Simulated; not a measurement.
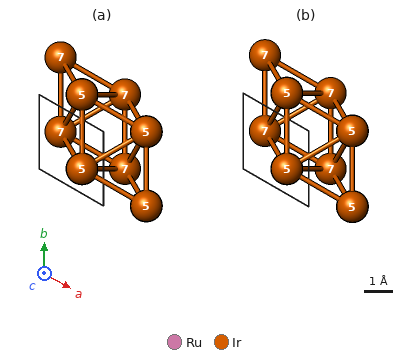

The structure of crystalline Ir$_{3}$Ru$_{2}$ (a generated structure, set up in P-6m2) (coarse preliminary run) before (left) and after (right) a relaxation, at one scale.

The picture is a ball-and-stick view of the cell of the calculation, repeated 2 × 2 × 1 with one cell outlined, seen along the c axis.

Theory: DFT PBE, scalar-relativistic, plane waves, PAW.

Input file:
```yaml
crystal:
  lattice:
    - [2.70371646, 0.0, 0.0]
    - [-1.35185823, 2.34148714, 0.0]
    - [0.0, 0.0, 21.92140453]
  atoms:
    - { symbol: Ru, position: [0.66666667, 0.33333333, 0.8] }
    - { symbol: Ru, position: [0.66666667, 0.33333333, 0.2] }
    - { symbol: Ru, position: [0.66666667, 0.33333333, 0.4] }
    - { symbol: Ru, position: [0.66666667, 0.33333333, 0.6] }
    - { symbol: Ir, position: [0.66666667, 0.33333333, 0.0] }
    - { symbol: Ir, position: [0.33333333, 0.66666667, 0.7] }
    - { symbol: Ir, position: [0.33333333, 0.66666667, 0.9] }
    - { symbol: Ir, position: [0.33333333, 0.66666667, 0.1] }
    - { symbol: Ir, position: [0.33333333, 0.66666667, 0.3] }
    - { symbol: Ir, position: [0.33333333, 0.66666667, 0.5] }
basis:
  ecutwfc: 420
kpoints:
  mp_grid: { grid: [6, 6, 1] }
hamiltonian:
  xc: pbe
scf:
  occupations: { method: gaussian, width: 0.1 }
  lower_state_search: "off"
output:
  forces: true
  stress: true
  eigenvalues: true
relax:
  adjacent_minimum: "off"
  f_tol: 0.04
  max_steps: 70
  cell: { stress_tol: 0.4 }
```

Run as
```bash
dft run input.yaml --threads 4 --pin off --max-ram 8192MiB --backend cpu --events-out ev --progress --plain --runs-dir out
```

**What changed between the two?**

The energy falls by 0.247 eV per cell of the calculation in 3 accepted moves (5 points after the start). The largest force component goes from 0.71 to 0.0091 eV/Å. Pressure: 9.76 GPa at the start and 0.00 GPa at the end. The line search rejected the trial step at point 1 of the run, counted from 0. The SCF was repeated once at an unchanged geometry on a basis and grid sized afresh for the cell, which shifted the energy by 1.4 meV per cell of the calculation at most. The largest moves relative to the cell, 0.060 Å, are those of Ir7 and Ir8. Ir8 goes along +c. Largest moves by element: Ir 0.060 Å, Ru 0.019 Å. Cell: a = b 2.704 → 2.756 Å (+1.9 %), c 21.921 → 21.695 Å (−1.0 %). Volume +2.8 %. Among the contacts that change: Ru1–Ru1 2.704 → 2.756 Å, Ir10–Ir10 2.704 → 2.756 Å, Ir5–Ir7 2.691 → 2.739 Å, Ru1–Ir7 2.691 → 2.658 Å. The space group stays P-6m2 (No. 187).

Limits of the set-up: the k-point mesh may be coarse for a cell with partly filled bands.

A run of the PBE cell relaxation behind this (10 atoms in its input) needed 28 s of wall time on 4 threads of Intel Xeon at 2.5 GHz (Skylake/Cascade Lake), with a peak memory of 0.65 GiB. The host was shared, so the time is rough. The program was a development build.
